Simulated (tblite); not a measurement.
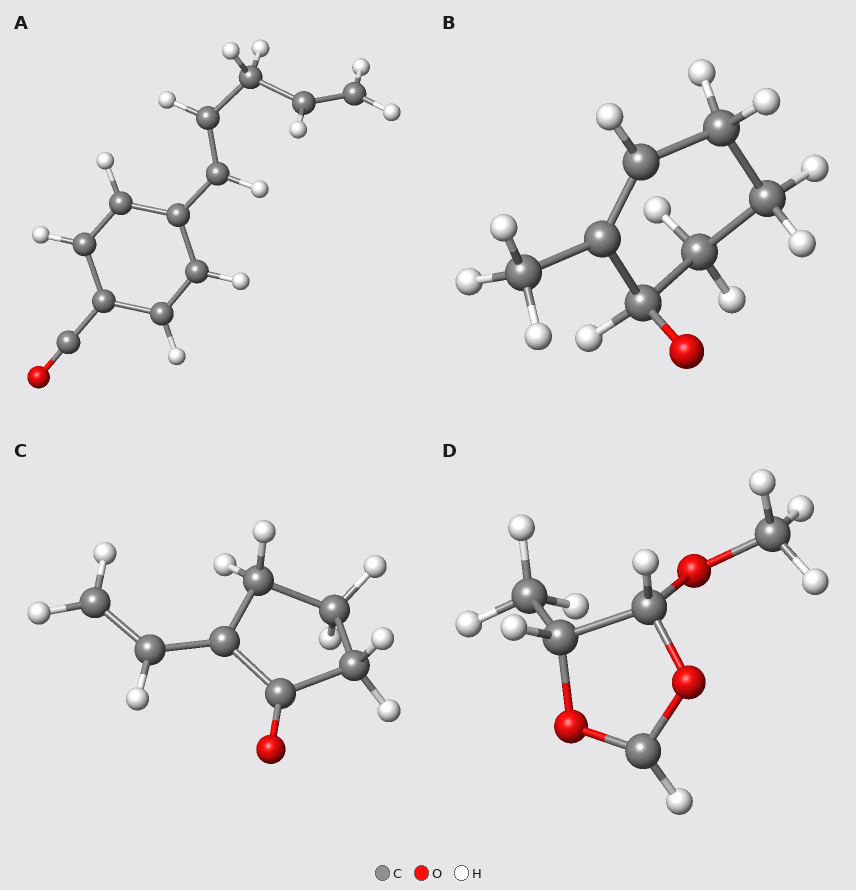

(Drawn from a calculation with tblite.)

```xyz
24
charge 1, multiplicity 1
C    -4.2678   -0.3481   -0.9001
C    -3.3638    0.5838   -0.6624
C    -2.8387    0.9167    0.7009
C    -1.3849    0.7317    0.8815
C    -0.5861    0.1041   -0.0109
C     0.8216   -0.0966    0.0995
C     1.4830   -0.8226   -0.9223
C     2.8262   -1.0409   -0.9009
C     3.6079   -0.5264    0.1798
C     4.9376   -0.7227    0.2114
O     6.0590   -0.8884    0.2334
C     2.9523    0.2012    1.2207
C     1.6064    0.3999    1.1686
H    -4.6871   -0.9515   -0.1117
H    -4.6338   -0.5443   -1.8925
H    -2.9642    1.1849   -1.4684
H    -3.3528    0.3158    1.4618
H    -3.0802    1.9596    0.9437
H    -0.9827    1.1263    1.8053
H    -1.0495   -0.2990   -0.9024
H     0.8981   -1.2110   -1.7426
H     3.3142   -1.5941   -1.6874
H     3.5388    0.5881    2.0390
H     1.1347    0.9532    1.9647
```

Which picture belongs to the input above?

A. The file holds C12H11O(+), `C=CC/C=C/c1ccc(C#[O+])cc1`.

Run times: 4 timed runs behind this (inputs of 17 to 24 atoms) needed 0.54 to 1.7 s of wall time each, on 1 to 2 threads of AMD EPYC 7B13 or Intel Xeon at 2.6 GHz. The hosts were shared with other jobs.
